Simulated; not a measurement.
**The pair Cl···CH₃F, charge −1: a pair, distance and angle**

How does the energy of the pair Cl···CH₃F, charge −1 change over two coordinates at once? A grid of runs gives the map.

Program: an electronic-structure code. Level of theory: RHF-MP2, frozen core/def2-TZVPD. These are calculated values, not measurements.

**1. The starting structure**

6 atoms, charge -1, spin multiplicity 1.

Atoms are counted from 1 here; the program's logs count them from 0.

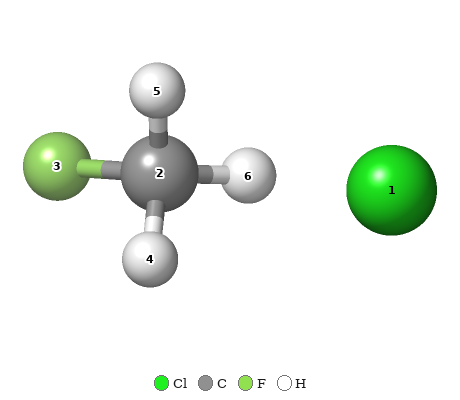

As it starts; colours as in the key; atoms are numbered from 1 in the order of the file.

Geometry (Å):

```csv
atom,x (Å),y (Å),z (Å)
Cl1,0.2189,0.1378,-2.7193
C2,-0.0380,-0.0229,0.4737
F3,-0.1554,-0.1204,1.8977
H4,1.0059,0.2249,0.2155
H5,-0.7147,0.7704,0.1118
H6,-0.3167,-0.9897,0.0207
```

This geometry comes from a loose relaxation at PBE in a small basis, which is not shown.

**2. Relaxing the molecule**

Contents of input.yaml:

```yaml
crystal:
  periodic: [false, false, false]
  atoms:
    - { symbol: Cl, position_ang: [0.218912, 0.137805, -2.719314] }
    - { symbol: C, position_ang: [-0.037996, -0.022929, 0.473692] }
    - { symbol: F, position_ang: [-0.155368, -0.120388, 1.897697] }
    - { symbol: H, position_ang: [1.005888, 0.224877, 0.215525] }
    - { symbol: H, position_ang: [-0.714651, 0.770387, 0.111823] }
    - { symbol: H, position_ang: [-0.316685, -0.989652, 0.020676] }
total_charge: -1
basis:
  gaussian: { orbitals: def2-TZVPD }
hamiltonian:
  xc: hf
output:
  forces: true
correlation:
  method: mp2
relax:
  f_tol: 0.003
  max_steps: 120
```

Started as:

```bash
$ dft run input.yaml --threads 1 --pin off --max-ram 2560MiB --backend cpu --events-out ev --progress --plain --runs-dir out
```

The log of the run:

```text
Warning: RAYON_NUM_THREADS=1 ignored (pool sized by the plan → 1); use --threads N
The last accepted step is kept in <dir> (removed where the run ends without a failure and the disk answers)
Engine: dft, aarch64-unknown-linux-gnu
Functional definition: HF
  exchange = exact_x
  correlation = 0
these checks for a lower state are left out or cut short: cluster_reference
1084 factors; integrals over basis functions are off by at most 3.1e-4 eV
mean field evaluation 1: about -16288.9602 eV, gradient 2.5e1 eV
mean field evaluation 2: about -16289.0319 eV, gradient 2.5e1 eV
mean field evaluation 4: about -16290.7734 eV, gradient 2.2e0 eV
mean field evaluation 8: about -16290.7942 eV, gradient 1.9e-1 eV
mean field -16290.79436080 eV, -598.6756504624 hartree, gradient 2.2e-6 eV, S^2 0.000000; 0 other end points of the search recorded, 0 dependent functions left out
7 core orbitals not correlated: weight in the atoms' cores, before any rotation towards them, 1.000 or more for the frozen orbitals, at most 0.000 for the correlated occupied ones
reference -16290.79436080 eV, -598.6756504624 hartree; 11, 11 occupied and 132, 132 virtual orbitals, 1084 factors
second order -17.23557662 eV of doubles, -0.00000000 eV of singles
the calculation of the forces begins
mean field evaluation 16: about -16290.7944 eV, gradient 2.2e-6 eV
relax step   1: F+E_penalty+E_count = -16308.02993742 eV  Δ(F+E_penalty+E_count) = +0.000e0 eV  max|allowed force component| = 5.809e-1 eV/Å  Δτ_max = 0.0000 Å  (51 SCF iters, accepted)
these checks for a lower state are left out or cut short: starts, cluster_reference, orbital_swaps, neighbouring_geometries, increment
1084 factors; integrals over basis functions are off by at most 3.0e-4 eV
mean field -16290.83801628 eV, -598.6772547718 hartree, gradient 7.4e-6 eV, S^2 0.000000; 0 other end points of the search recorded, 0 dependent functions left out
7 core orbitals not correlated: weight in the atoms' cores, before any rotation towards them, 1.000 or more for the frozen orbitals, at most 0.000 for the correlated occupied ones
reference -16290.83801628 eV, -598.6772547718 hartree; 11, 11 occupied and 132, 132 virtual orbitals, 1084 factors
second order -17.21165677 eV of doubles, -0.00000000 eV of singles
the calculation of the forces begins
relax step   2: F+E_penalty+E_count = -16308.04967305 eV  Δ(F+E_penalty+E_count) = -1.974e-2 eV  max|allowed force component| = 1.894e-1 eV/Å  Δτ_max = 0.0132 Å  (53 SCF iters, accepted)
these checks for a lower state are left out or cut short: starts, cluster_reference, orbital_swaps, neighbouring_geometries, increment
1084 factors; integrals over basis functions are off by at most 2.9e-4 eV
mean field evaluation 32: about -16290.8502 eV, gradient 8.1e-7 eV
mean field -16290.85022526 eV, -598.6777034435 hartree, gradient 1.2e-6 eV, S^2 0.000000; 0 other end points of the search recorded, 0 dependent functions left out
7 core orbitals not correlated: weight in the atoms' cores, before any rotation towards them, 1.000 or more for the frozen orbitals, at most 0.000 for the correlated occupied ones
reference -16290.85022526 eV, -598.6777034435 hartree; 11, 11 occupied and 132, 132 virtual orbitals, 1084 factors
second order -17.20121409 eV of doubles, -0.00000000 eV of singles
the calculation of the forces begins
relax step   3: F+E_penalty+E_count = -16308.05143936 eV  Δ(F+E_penalty+E_count) = -1.766e-3 eV  max|allowed force component| = 5.510e-2 eV/Å  Δτ_max = 0.0059 Å  (41 SCF iters, accepted)
these checks for a lower state are left out or cut short: starts, cluster_reference, orbital_swaps, neighbouring_geometries, increment
1084 factors; integrals over basis functions are off by at most 2.9e-4 eV
mean field -16290.85214557 eV, -598.6777740134 hartree, gradient 1.3e-6 eV, S^2 0.000000; 0 other end points of the search recorded, 0 dependent functions left out
7 core orbitals not correlated: weight in the atoms' cores, before any rotation towards them, 1.000 or more for the frozen orbitals, at most 0.000 for the correlated occupied ones
reference -16290.85214557 eV, -598.6777740134 hartree; 11, 11 occupied and 132, 132 virtual orbitals, 1084 factors
second order -17.19926801 eV of doubles, -0.00000000 eV of singles
the calculation of the forces begins
relax step   4: F+E_penalty+E_count = -16308.05141358 eV  Δ(F+E_penalty+E_count) = +2.577e-5 eV  max|allowed force component| = 7.288e-2 eV/Å  Δτ_max = 0.0044 Å  (41 SCF iters, rejected (line search))
these checks for a lower state are left out or cut short: starts, cluster_reference, orbital_swaps, neighbouring_geometries, increment
1084 factors; integrals over basis functions are off by at most 2.9e-4 eV
mean field -16290.85124207 eV, -598.6777408104 hartree, gradient 2.7e-6 eV, S^2 0.000000; 0 other end points of the search recorded, 0 dependent functions left out
7 core orbitals not correlated: weight in the atoms' cores, before any rotation towards them, 1.000 or more for the frozen orbitals, at most 0.000 for the correlated occupied ones
reference -16290.85124207 eV, -598.6777408104 hartree; 11, 11 occupied and 132, 132 virtual orbitals, 1084 factors
second order -17.20025243 eV of doubles, -0.00000000 eV of singles
the calculation of the forces begins
relax step   5: F+E_penalty+E_count = -16308.05149449 eV  Δ(F+E_penalty+E_count) = -5.514e-5 eV  max|allowed force component| = 3.394e-3 eV/Å  Δτ_max = 0.0021 Å  (40 SCF iters, accepted)
these checks for a lower state are left out or cut short: starts, cluster_reference, orbital_swaps, neighbouring_geometries, increment
1084 factors; integrals over basis functions are off by at most 2.9e-4 eV
mean field -16290.85182083 eV, -598.6777620796 hartree, gradient 7.1e-6 eV, S^2 0.000000; 0 other end points of the search recorded, 0 dependent functions left out
7 core orbitals not correlated: weight in the atoms' cores, before any rotation towards them, 1.000 or more for the frozen orbitals, at most 0.000 for the correlated occupied ones
reference -16290.85182083 eV, -598.6777620796 hartree; 11, 11 occupied and 132, 132 virtual orbitals, 1084 factors
second order -17.19970181 eV of doubles, -0.00000000 eV of singles
the calculation of the forces begins
mean field evaluation 64: about -16290.7594 eV, gradient 1.2e0 eV
relax step   6: F+E_penalty+E_count = -16308.05152264 eV  Δ(F+E_penalty+E_count) = -2.815e-5 eV  max|allowed force component| = 1.547e-3 eV/Å  Δτ_max = 0.0061 Å  (34 SCF iters, accepted)
these checks for a lower state are left out or cut short: starts, cluster_reference, orbital_swaps, neighbouring_geometries, increment
1084 factors; integrals over basis functions are off by at most 2.9e-4 eV
mean field -16290.85197196 eV, -598.6777676335 hartree, gradient 5.1e-6 eV, S^2 0.000000; 0 other end points of the search recorded, 0 dependent functions left out
7 core orbitals not correlated: weight in the atoms' cores, before any rotation towards them, 1.000 or more for the frozen orbitals, at most 0.000 for the correlated occupied ones
reference -16290.85197196 eV, -598.6777676335 hartree; 11, 11 occupied and 132, 132 virtual orbitals, 1084 factors
second order -17.19955483 eV of doubles, -0.00000000 eV of singles
the calculation of the forces begins
relax step   7: F+E_penalty+E_count = -16308.05152679 eV  Δ(F+E_penalty+E_count) = -4.149e-6 eV  max|allowed force component| = 3.494e-4 eV/Å  Δτ_max = 0.0036 Å  (35 SCF iters, accepted)
these checks for a lower state are left out or cut short: cluster_reference
1084 factors; integrals over basis functions are off by at most 2.9e-4 eV
mean field -16290.85197196 eV, -598.6777676335 hartree, gradient 5.1e-6 eV, S^2 0.000000; 1 other end points of the search recorded, 0 dependent functions left out
7 core orbitals not correlated: weight in the atoms' cores, before any rotation towards them, 1.000 or more for the frozen orbitals, at most 0.000 for the correlated occupied ones
reference -16290.85197196 eV, -598.6777676335 hartree; 11, 11 occupied and 132, 132 virtual orbitals, 1084 factors
second order -17.19955483 eV of doubles, -0.00000000 eV of singles
the calculation of the forces begins
Total energy: -16308.05152679 eV, -599.3098396153 hartree
Atom 0 at     0.221233     0.153695    -2.727376 Å, force     0.000001     0.000006    -0.000002 eV/Å
Atom 1 at    -0.038339    -0.026626     0.472912 Å, force    -0.000030     0.000098    -0.000213 eV/Å
Atom 2 at    -0.152743    -0.106179     1.883367 Å, force     0.000028    -0.000034    -0.000349 eV/Å
Atom 3 at     0.988652     0.213414     0.217167 Å, force     0.000027     0.000047     0.000171 eV/Å
Atom 4 at    -0.703802     0.750109     0.110168 Å, force     0.000037    -0.000018     0.000160 eV/Å
Atom 5 at    -0.314901    -0.984313     0.043862 Å, force    -0.000063    -0.000100     0.000233 eV/Å
Dipole moment:    -0.108460    -0.075343     1.337217 e Å
Checks for a lower state left out: cluster_reference
```

It took 56 s on 1 thread of Arm Neoverse V2, shared host; peak memory 0.39 GiB.

Step by step:

```csv
step,energy from step 1 (eV),largest force component (eV/Å)
1,0.0000,0.5809
2,-0.0197,0.1894
3,-0.0215,0.0551
4,-0.0215,0.0729
5,-0.0216,0.0034
6,-0.0216,0.0015
7,-0.0216,0.0003
```

Close pairs (by a distance rule), those that changed most:

```csv
bond,before (Å),after (Å),change (Å)
C2–H5,1.104,1.085,-0.018
C2–H4,1.104,1.085,-0.018
C2–H6,1.103,1.085,-0.018
C2–F3,1.432,1.417,-0.015
```

**3. The part CH₃F alone, at the geometry typed**

Contents of input.yaml:

```yaml
crystal:
  periodic: [false, false, false]
  atoms:
    - { symbol: C, position_ang: [-0.038339, -0.026626, 0.472912] }
    - { symbol: F, position_ang: [-0.152743, -0.106179, 1.883367] }
    - { symbol: H, position_ang: [0.988652, 0.213414, 0.217167] }
    - { symbol: H, position_ang: [-0.703802, 0.750109, 0.110168] }
    - { symbol: H, position_ang: [-0.314901, -0.984313, 0.043862] }
basis:
  gaussian: { orbitals: def2-TZVPD }
hamiltonian:
  xc: hf
output:
  forces: true
correlation:
  method: mp2
```

Started as:

```bash
$ dft run input.yaml --threads 1 --pin off --max-ram 2560MiB --backend cpu --events-out ev --progress --plain --runs-dir out
```

The log of the run:

```text
Warning: RAYON_NUM_THREADS=1 ignored (pool sized by the plan → 1); use --threads N
[... 4 set-up lines as earlier in the session ...]
723 factors; integrals over basis functions are off by at most 8.1e-4 eV
mean field evaluation 1: about -3784.1618 eV, gradient 2.2e1 eV
mean field evaluation 2: about -3784.1617 eV, gradient 2.2e1 eV
mean field evaluation 4: about -3785.0979 eV, gradient 2.4e0 eV
mean field evaluation 8: about -3785.1124 eV, gradient 3.4e-5 eV
mean field -3785.11241549 eV, -139.1003156279 hartree, gradient 1.4e-6 eV, S^2 0.000000; 0 other end points of the search recorded, 0 dependent functions left out
2 core orbitals not correlated: weight in the atoms' cores, before any rotation towards them, 1.000 or more for the frozen orbitals, at most 0.000 for the correlated occupied ones
reference -3785.11241549 eV, -139.1003156279 hartree; 7, 7 occupied and 95, 95 virtual orbitals, 723 factors
second order -11.66391679 eV of doubles, -0.00000000 eV of singles
the calculation of the forces begins
Total energy: -3796.77633228 eV, -139.5289566637 hartree
Atom 0 at    -0.038339    -0.026626     0.472912 Å, force    -0.063096    -0.043710     0.777174 eV/Å
Atom 1 at    -0.152743    -0.106179     1.883367 Å, force     0.079782     0.055397    -0.983601 eV/Å
Atom 2 at     0.988652     0.213414     0.217167 Å, force     0.124503     0.024882     0.080957 eV/Å
Atom 3 at    -0.703802     0.750109     0.110168 Å, force    -0.095850     0.094678     0.067007 eV/Å
Atom 4 at    -0.314901    -0.984313     0.043862 Å, force    -0.045340    -0.131247     0.058463 eV/Å
Dipole moment:     0.033993     0.023636    -0.419087 e Å
```

Wall time 1.6 s (1 thread of Arm Neoverse V2, shared host); peak memory 0.17 GiB.

**4. The part Cl− alone, at the geometry typed**

Contents of input.yaml:

```yaml
crystal:
  periodic: [false, false, false]
  atoms:
    - { symbol: Cl, position_ang: [0.221233, 0.153695, -2.727376] }
total_charge: -1
basis:
  gaussian: { orbitals: def2-TZVPD }
hamiltonian:
  xc: hf
correlation:
  method: mp2
```

Started as:

```bash
$ dft run input.yaml --threads 1 --pin off --max-ram 2560MiB --backend cpu --events-out ev --progress --plain --runs-dir out
```

The log of the run:

```text
Warning: RAYON_NUM_THREADS=1 ignored (pool sized by the plan → 1); use --threads N
[... 4 set-up lines as earlier in the session ...]
266 factors; integrals over basis functions are off by at most 1.7e-4 eV
mean field evaluation 1: about -12505.0971 eV, gradient 1.3e1 eV
mean field evaluation 2: about -12505.1157 eV, gradient 1.2e1 eV
mean field evaluation 4: about -12505.3913 eV, gradient 2.7e-1 eV
mean field evaluation 8: about -12505.3929 eV, gradient 9.4e-4 eV
mean field -12505.39286958 eV, -459.5647114973 hartree, gradient 9.9e-6 eV, S^2 0.000000; 0 other end points of the search recorded, 0 dependent functions left out
5 core orbitals not correlated: weight in the atoms' cores, before any rotation towards them, 1.000 or more for the frozen orbitals, at most 0.000 for the correlated occupied ones
reference -12505.39286958 eV, -459.5647114973 hartree; 4, 4 occupied and 37, 37 virtual orbitals, 266 factors
second order -5.45708300 eV of doubles, -0.00000000 eV of singles
Total energy: -12510.84995258 eV, -459.7652555987 hartree
```

Wall time 0.13 s (1 thread of Arm Neoverse V2, shared host); peak memory 0.062 GiB.

**5. Plan of the scan**

First coordinate, distance C2···Cl1: 15 values from 2.701 to 4.701 Å. Second coordinate, turn of Cl1 about C2: 15 values from −90.0 °.

Nothing else is relaxed (both partners rigid). Energies count from the ion and the molecule far apart, frozen as in the relaxed pair, each in its own basis (no counterpoise correction).

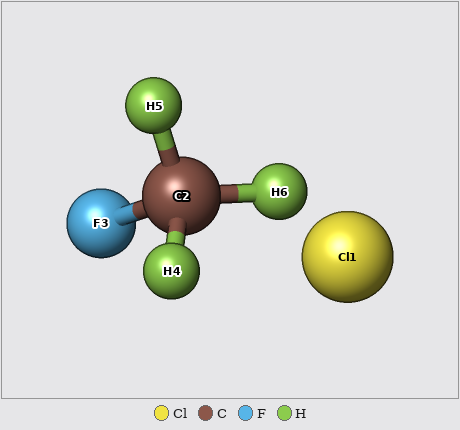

The geometry at distance C2···Cl1 = 2.701 Å, turn of Cl1 about C2 = 25.7°.

Below, 3 of the grid's runs; all are launched alike.

**6. Grid point distance C2···Cl1 = 2.701 Å, turn of Cl1 about C2 = 25.7°**

Contents of input.yaml:

```yaml
crystal:
  periodic: [false, false, false]
  atoms:
    - { symbol: Cl, position_ang: [1.18686, -0.448653, -1.896936] }
    - { symbol: C, position_ang: [-0.038339, -0.026626, 0.472912] }
    - { symbol: F, position_ang: [-0.152743, -0.106179, 1.883367] }
    - { symbol: H, position_ang: [0.988652, 0.213414, 0.217167] }
    - { symbol: H, position_ang: [-0.703802, 0.750109, 0.110168] }
    - { symbol: H, position_ang: [-0.314901, -0.984313, 0.043862] }
total_charge: -1
basis:
  gaussian: { orbitals: def2-TZVPD }
hamiltonian:
  xc: hf
output:
  forces: true
correlation:
  method: mp2
```

Started as:

```bash
$ dft run input.yaml --threads 1 --pin off --max-ram 2560MiB --backend cpu --events-out ev --progress --plain --runs-dir out
```

The log of the run:

```text
Warning: RAYON_NUM_THREADS=1 ignored (pool sized by the plan → 1); use --threads N
[... 4 set-up lines as earlier in the session ...]
989 factors; integrals over basis functions are off by at most 7.7e-4 eV
mean field evaluation 1: about -16288.7764 eV, gradient 2.3e1 eV
mean field evaluation 2: about -16288.8163 eV, gradient 2.3e1 eV
mean field evaluation 4: about -16290.3162 eV, gradient 2.4e0 eV
mean field evaluation 8: about -16290.3371 eV, gradient 2.0e-1 eV
mean field evaluation 16: about -16290.3373 eV, gradient 1.9e-6 eV
mean field -16290.33727855 eV, -598.6588529994 hartree, gradient 1.9e-6 eV, S^2 0.000000; 0 other end points of the search recorded, 0 dependent functions left out
7 core orbitals not correlated: weight in the atoms' cores, before any rotation towards them, 1.000 or more for the frozen orbitals, at most 0.000 for the correlated occupied ones
reference -16290.33727855 eV, -598.6588529994 hartree; 11, 11 occupied and 132, 132 virtual orbitals, 989 factors
second order -17.35200626 eV of doubles, -0.00000000 eV of singles
the calculation of the forces begins
Total energy: -16307.68928481 eV, -599.2965274679 hartree
Atom 0 at     1.186860    -0.448653    -1.896936 Å, force     0.474887    -0.162894    -1.425428 eV/Å
Atom 1 at    -0.038339    -0.026626     0.472912 Å, force     0.170618    -0.003325     0.436245 eV/Å
Atom 2 at    -0.152743    -0.106179     1.883367 Å, force    -0.340874     0.088603     0.444412 eV/Å
Atom 3 at     0.988652     0.213414     0.217167 Å, force    -0.260554    -0.095099     0.327302 eV/Å
Atom 4 at    -0.703802     0.750109     0.110168 Å, force    -0.123148     0.133902     0.019365 eV/Å
Atom 5 at    -0.314901    -0.984313     0.043862 Å, force     0.079072     0.038812     0.198104 eV/Å
Dipole moment:    -0.501016     0.177231     0.903996 e Å
```

Wall time 6.2 s (1 thread of Arm Neoverse V2, shared host); peak memory 0.35 GiB.

Energy on the map's scale: −6.1 kJ/mol.

**7. Grid point distance C2···Cl1 = 3.174 Å, turn of Cl1 about C2 = 0.0°**

input.yaml: that of step 6 with these lines changed.

```diff
@@ -3,3 +3,3 @@
   atoms:
-    - { symbol: Cl, position_ang: [1.18686, -0.448653, -1.896936] }
+    - { symbol: Cl, position_ang: [0.217854, 0.151348, -2.685722] }
     - { symbol: C, position_ang: [-0.038339, -0.026626, 0.472912] }
```

Started as:

```bash
$ dft run input.yaml --threads 1 --pin off --max-ram 2560MiB --backend cpu --events-out ev --progress --plain --runs-dir out
```

The log of the run:

```text
Warning: RAYON_NUM_THREADS=1 ignored (pool sized by the plan → 1); use --threads N
[... 4 set-up lines as earlier in the session ...]
989 factors; integrals over basis functions are off by at most 8.0e-4 eV
mean field evaluation 1: about -16289.0897 eV, gradient 2.5e1 eV
mean field evaluation 2: about -16289.1258 eV, gradient 2.5e1 eV
mean field evaluation 4: about -16290.8258 eV, gradient 2.3e0 eV
mean field evaluation 8: about -16290.8448 eV, gradient 1.9e-1 eV
mean field -16290.84487488 eV, -598.6775068205 hartree, gradient 3.5e-6 eV, S^2 0.000000; 0 other end points of the search recorded, 0 dependent functions left out
7 core orbitals not correlated: weight in the atoms' cores, before any rotation towards them, 1.000 or more for the frozen orbitals, at most 0.000 for the correlated occupied ones
reference -16290.84487488 eV, -598.6775068205 hartree; 11, 11 occupied and 132, 132 virtual orbitals, 989 factors
second order -17.20592811 eV of doubles, -0.00000000 eV of singles
the calculation of the forces begins
mean field evaluation 16: about -16290.8449 eV, gradient 3.5e-6 eV
Total energy: -16308.05080298 eV, -599.3098130158 hartree
Atom 0 at     0.217854     0.151348    -2.685722 Å, force     0.002762     0.001926    -0.034051 eV/Å
Atom 1 at    -0.038339    -0.026626     0.472912 Å, force     0.000421     0.000417    -0.005937 eV/Å
Atom 2 at    -0.152743    -0.106179     1.883367 Å, force    -0.002240    -0.001613     0.027653 eV/Å
Atom 3 at     0.988652     0.213414     0.217167 Å, force    -0.003779    -0.000945     0.003767 eV/Å
Atom 4 at    -0.703802     0.750109     0.110168 Å, force     0.002150    -0.002898     0.004128 eV/Å
Atom 5 at    -0.314901    -0.984313     0.043862 Å, force     0.000686     0.003113     0.004439 eV/Å
Dipole moment:    -0.106494    -0.073977     1.312980 e Å
```

Run time: 6.1 s. Hardware: 1 thread of Arm Neoverse V2, shared host; peak memory 0.34 GiB.

That is −41.0 kJ/mol from the zero.

(Continued in part 2 of 2.)
